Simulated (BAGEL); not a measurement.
# SiNH4F (SMILES N[SiH2]F) at 3 levels

We compute a comparison of 3 runs (HF/STO-3G, HF/6-31G*, HF/aug-cc-pVDZ) of SiNH4F. 

Program for the calculation: BAGEL 1.2.2.

### Step 1. Starting point

The species is SiNH4F (7 atoms), meant as a singlet with charge 0. As SMILES, `N[SiH2]F`. The N1–H5 distance was set to 1.308 Å, away from the relaxed value.

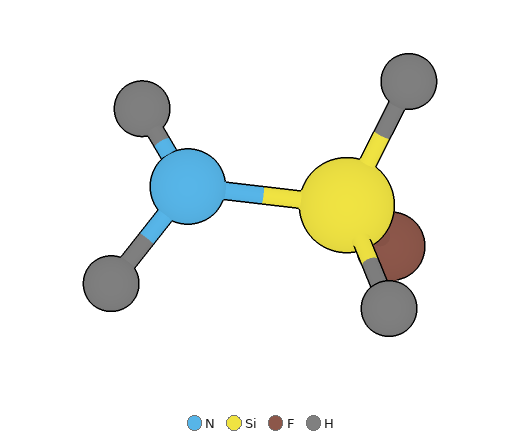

The structure, seen from a chosen angle (nitrogen blue, silicon yellow, fluorine brown, hydrogen grey).

### Step 2. A single-point energy at HF/STO-3G (density fitting with qzvpp-jkfit) (run 1)

hf.json reads:

```json
{ "bagel": [

{
  "title": "molecule",
  "basis": "sto-3g",
  "df_basis": "qzvpp-jkfit",
  "angstrom": true,
  "geometry": [
    { "atom": "N", "xyz": [      -0.485305,       0.286653,      -0.735234 ] },
    { "atom": "Si", "xyz": [       0.807295,      -0.168047,       0.263366 ] },
    { "atom": "F", "xyz": [       0.791295,      -1.706247,       0.719766 ] },
    { "atom": "H", "xyz": [      -0.510405,       0.052753,      -1.713634 ] },
    { "atom": "H", "xyz": [      -1.682200,       0.513500,      -0.258400 ] },
    { "atom": "H", "xyz": [       0.732095,       0.623853,       1.510666 ] },
    { "atom": "H", "xyz": [       2.065595,       0.015653,      -0.492334 ] }
  ]
},

{ "title": "hf", "charge": 0 },

{ "title": "print", "file": "orbitals.molden", "orbitals": true }

]}
```

The run is started by

```bash
$ BAGEL_NUM_THREADS=1 BAGEL hf.json > hf.out
```

The log of the run:

```text
* using 1 threads per process

  ===============================================================
  ===============================================================

  *** Geometry ***

  { "atom" : "N", "xyz" : [     -0.917094,      0.541696,     -1.389391 ] },
  { "atom" : "Si", "xyz" : [      1.525566,     -0.317563,      0.497690 ] },
  { "atom" : "F", "xyz" : [      1.495331,     -3.224340,      1.360161 ] },
  { "atom" : "H", "xyz" : [     -0.964526,      0.099689,     -3.238299 ] },
  { "atom" : "H", "xyz" : [     -3.178897,      0.970374,     -0.488305 ] },
  { "atom" : "H", "xyz" : [      1.383459,      1.178911,      2.854745 ] },
  { "atom" : "H", "xyz" : [      3.903409,      0.029580,     -0.930376 ] },

  Number of auxiliary basis functions:      354

  Since a DF basis is specified, we compute 2- and 3-index integrals:
    o Being stored without compression. Storage requirement is 0.001 GB

  Number of basis functions:       23
  Number of electrons      :       34

    * METHOD: MOLECULE                             0.08

  *** RHF ***

  === Nuclear Repulsion ===
   117.3037526853

      * DIIS with orbital gradients will be used.

  === RHF iteration (sto-3g) ===
      0       -439.60752697          0.01746742           0.01
      1       -439.66931013          0.00347881           0.01
      2       -439.67215503          0.00105376           0.01
      3       -439.67253041          0.00027468           0.01
      4       -439.67255988          0.00006466           0.01
      5       -439.67256199          0.00001388           0.01
      6       -439.67256209          0.00000599           0.01
      7       -439.67256211          0.00000083           0.01
      8       -439.67256211          0.00000017           0.01
      9       -439.67256211          0.00000006           0.01
     10       -439.67256211          0.00000002           0.01
     11       -439.67256211          0.00000000           0.01
    * SCF iteration converged.

    * Permanent dipole moment:
           (    0.169922,    -0.203503,     0.202789) a.u.

    * METHOD: HF                                   0.14

    * METHOD: PRINT                                0.00

  ===============================================================
```

Run time: 0.34 s. Hardware: 1 thread of Arm Neoverse V1, shared host; peak memory 0.082 GiB.

### Step 3. The energy at HF/6-31G(d) (density fitting with qzvpp-jkfit, spherical functions) (run 2)

calc.json reads:

```json
{ "bagel" : [

{
  "title" : "molecule",
  "basis" : "6-31gs.json",
  "df_basis" : "qzvpp-jkfit",
  "angstrom" : true,
  "geometry" : [
    { "atom" : "N", "xyz" : [   -0.485305,    0.286653,   -0.735234 ] },
    { "atom" : "Si", "xyz" : [    0.807295,   -0.168047,    0.263366 ] },
    { "atom" : "F", "xyz" : [    0.791295,   -1.706247,    0.719766 ] },
    { "atom" : "H", "xyz" : [   -0.510405,    0.052753,   -1.713634 ] },
    { "atom" : "H", "xyz" : [   -1.682200,    0.513500,   -0.258400 ] },
    { "atom" : "H", "xyz" : [    0.732095,    0.623853,    1.510666 ] },
    { "atom" : "H", "xyz" : [    2.065595,    0.015653,   -0.492334 ] }
  ]
},
{
  "title" : "hf"
},
{
  "title" : "print",
  "file" : "orbitals.molden",
  "orbitals" : true
}

]}
```

The basis set 6-31G* is read from a file made from the Basis Set Exchange's data (not shown).

The run is started by

```bash
$ BAGEL_NUM_THREADS=1 BAGEL calc.json > calc.out
```

The log of the run:

```text
* using 1 threads per process

  ===============================================================
  ===============================================================

  *** Geometry ***

  { "atom" : "N", "xyz" : [     -0.917094,      0.541696,     -1.389391 ] },
  { "atom" : "Si", "xyz" : [      1.525566,     -0.317563,      0.497690 ] },
  { "atom" : "F", "xyz" : [      1.495331,     -3.224340,      1.360161 ] },
  { "atom" : "H", "xyz" : [     -0.964526,      0.099689,     -3.238299 ] },
  { "atom" : "H", "xyz" : [     -3.178897,      0.970374,     -0.488305 ] },
  { "atom" : "H", "xyz" : [      1.383459,      1.178911,      2.854745 ] },
  { "atom" : "H", "xyz" : [      3.903409,      0.029580,     -0.930376 ] },

  Number of auxiliary basis functions:      354

  Since a DF basis is specified, we compute 2- and 3-index integrals:
    o Being stored without compression. Storage requirement is 0.008 GB

  Number of basis functions:       54
  Number of electrons      :       34

    * METHOD: MOLECULE                             0.10

  *** RHF ***

  === Nuclear Repulsion ===
   117.3037526853

      * DIIS with orbital gradients will be used.

  === RHF iteration (6-31gs.json) ===
      0       -444.94715149          0.03094370           0.02
      1       -445.09069347          0.01852525           0.02
      2       -445.16491049          0.00170533           0.02
      3       -445.16588471          0.00019872           0.02
      4       -445.16590657          0.00005733           0.02
      5       -445.16590887          0.00001209           0.02
      6       -445.16590896          0.00000362           0.02
      7       -445.16590897          0.00000142           0.02
      8       -445.16590897          0.00000039           0.02
      9       -445.16590897          0.00000014           0.02
     10       -445.16590897          0.00000005           0.02
     11       -445.16590897          0.00000002           0.02
     12       -445.16590897          0.00000001           0.02
    * SCF iteration converged.

    * Permanent dipole moment:
           (    0.537143,    -0.446781,     0.442306) a.u.

    * METHOD: HF                                   0.30

    * METHOD: PRINT                                0.01

  ===============================================================
```

Wall time 0.54 s (1 thread of Arm Neoverse V1, shared host); peak memory 0.082 GiB.

### Step 4. The energy at HF/aug-cc-pVDZ (density fitting with qzvpp-jkfit) (run 3)

hf.json: that of step 2 with these lines changed.

```diff
@@ -4,3 +4,3 @@
   "title": "molecule",
-  "basis": "sto-3g",
+  "basis": "aug-cc-pvdz.json",
   "df_basis": "qzvpp-jkfit",
@@ -18,3 +18,3 @@
 
-{ "title": "hf", "charge": 0 },
+{ "title": "hf" },
```

The basis set aug-cc-pVDZ is read from a file made from the Basis Set Exchange's data (not shown).

The run is started by

```bash
$ BAGEL_NUM_THREADS=1 BAGEL hf.json > hf.out
```

The log of the run:

```text
* using 1 threads per process

  ===============================================================
  ===============================================================

  *** Geometry ***

  { "atom" : "N", "xyz" : [     -0.917094,      0.541696,     -1.389391 ] },
  { "atom" : "Si", "xyz" : [      1.525566,     -0.317563,      0.497690 ] },
  { "atom" : "F", "xyz" : [      1.495331,     -3.224340,      1.360161 ] },
  { "atom" : "H", "xyz" : [     -0.964526,      0.099689,     -3.238299 ] },
  { "atom" : "H", "xyz" : [     -3.178897,      0.970374,     -0.488305 ] },
  { "atom" : "H", "xyz" : [      1.383459,      1.178911,      2.854745 ] },
  { "atom" : "H", "xyz" : [      3.903409,      0.029580,     -0.930376 ] },

  Number of auxiliary basis functions:      354

  Since a DF basis is specified, we compute 2- and 3-index integrals:
    o Being stored without compression. Storage requirement is 0.034 GB

  Number of basis functions:      109
  Number of electrons      :       34

    * METHOD: MOLECULE                             0.15

  *** RHF ***

  === Nuclear Repulsion ===
   117.3037526853

      * DIIS with orbital gradients will be used.

  === RHF iteration (aug-cc-pvdz.json) ===
      0       -444.79204685          0.02307356           0.04
      1       -445.02544867          0.01826607           0.04
      2       -445.20532557          0.00187686           0.04
      3       -445.20765996          0.00036334           0.04
      4       -445.20775788          0.00015227           0.04
      5       -445.20777591          0.00004747           0.04
      6       -445.20777836          0.00001563           0.04
      7       -445.20777862          0.00000453           0.05
      8       -445.20777864          0.00000184           0.04
      9       -445.20777865          0.00000052           0.04
     10       -445.20777865          0.00000017           0.04
     11       -445.20777865          0.00000008           0.04
     12       -445.20777865          0.00000003           0.05
     13       -445.20777865          0.00000001           0.04
    * SCF iteration converged.

    * Permanent dipole moment:
           (    0.488777,    -0.496123,     0.404773) a.u.

    * METHOD: HF                                   0.76

    * METHOD: PRINT                                0.03

  ===============================================================
```

Run time: 1.1 s. Hardware: 1 thread of Arm Neoverse V1, shared host; peak memory 0.11 GiB.

### Step 5. Overview of the runs

```csv
run,level,energy (Eh),dipole moment (D),HOMO energy (eV),LUMO energy (eV),wall time
1,HF/STO-3G (density fitting with qzvpp-jkfit),-439.672562,0.85,-8.37,10.86,0.34 s
2,"HF/6-31G* (density fitting with qzvpp-jkfit, spherical functions)",-445.165909,2.10,-11.55,3.80,0.54 s
3,HF/aug-cc-pVDZ (density fitting with qzvpp-jkfit),-445.207779,2.05,-11.67,0.84,1.1 s
```

### Step 6. Summary of results

| quantity | value |
| --- | --- |
| run 3: total energy | -445.20778 Eh |
| run 3: dipole moment | 2.05 D |
| run 3: HOMO energy | -11.67 eV |
| run 3: LUMO energy | 0.84 eV |
| run 3: HOMO–LUMO gap | 12.51 eV |

In words: The dipole moment (its size) runs from 0.85 D (HF/STO-3G) to 2.10 D (HF/6-31G*). The HOMO–LUMO gap runs from 12.51 eV (HF/aug-cc-pVDZ) to 19.23 eV (HF/STO-3G). In run 1 the basis is minimal, so the values are rough. All runs together took 2 s, the longest 1.1 s.
